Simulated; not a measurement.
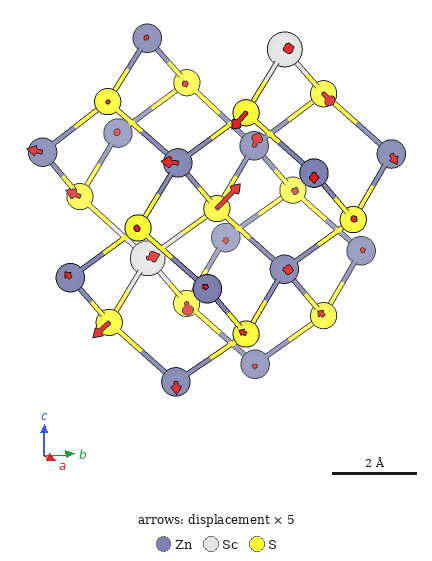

This is a relaxation of a defect cell of composition Zn30Sc2S32. The starting structure is drawn; red arrows show the displacements, magnified 5 times.

Style: ball-and-stick. Shown: the atoms within 5.0 Å of the atom that moves most (axes of the cell of the calculation (origin shifted)), slightly off an axis.

The atoms of the start lie slightly off their symmetric places, so part of the fall in energy undoes that.

Method: DFT, PBEsol, PAW, plane waves. Set-up: plane-wave cutoff 420 eV; k-point mesh 1 × 1 × 1; mesh shifted by (0.25, 0.25, 0.25); no spin polarisation; atoms relaxed in a fixed cell; force threshold 0.03 eV/Å; at most 80 steps.

> Atoms of which element are displaced furthest, and by how much?

Sulfur: up to 0.19 Å, against 0.10 Å for zinc.

> What happened in the run?

The largest moves, 0.19 Å, are those of S atoms. Largest moves by element: S 0.19 Å, Zn 0.10 Å, Sc 0.08 Å. The lattice vectors keep their values. Near-neighbour distances that change, for instance: S–Sc 2.281 → 2.448 Å, S–Sc 2.303 → 2.445 Å, S–Sc 2.328 → 2.460 Å, S–Sc 2.324 → 2.443 Å. Among the angles between lasting bonds that change: S–Zn–S 109.5° → 103.6°, Zn–S–Zn 110.0° → 115.8°, S–Zn–S 109.2° → 103.6°. After 4 accepted moves (5 points after the start) the energy has fallen by 1.125 eV per cell of the calculation. The largest force component goes from 1.2 to 0.015 eV/Å. 1 step only repeated the SCF at the same geometry.

Run time: the PBEsol relaxation behind this (64 atoms in its input) took 11 s of wall time on one NVIDIA H100 GPU, with 4 threads of AMD EPYC 7R13. The command was `dft run in.yaml --threads 4 --pin off --max-ram 61750MiB --runs-dir r --events-out ev --progress --plain --backend cuda --devices 0, --max-vram 37GiB`. The host was shared, so the time is rough. The program was a development build.
